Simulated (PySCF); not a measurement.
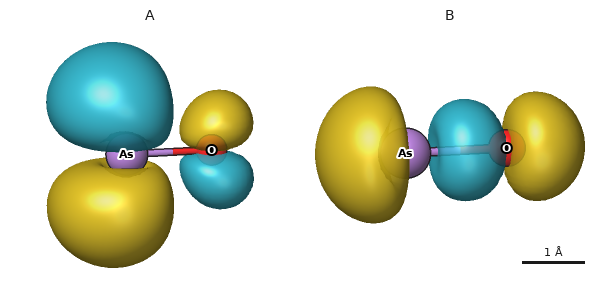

The picture shows: AsO (charge −1, triplet). Two frontier α-spin orbitals, each drawn at the value that holds 80 % of its norm (yellow and cyan are the two phases), in no order; of a degenerate pair one member is drawn.

Computed with PBE0/aug-cc-pVDZ(-PP), non-relativistic Hamiltonian with scalar-relativistic core potentials where named, at a bond length of 1.711 Å (PySCF).

Label each orbital by symmetry, say whether it is occupied, and order them by energy.

Orbital B: σ, occupied in this spin, −3.61 eV; shared between the atoms (As 40 %, O 60 %).
Orbital A: π, occupied in this spin, 0.50 eV; mainly on As (85 %).
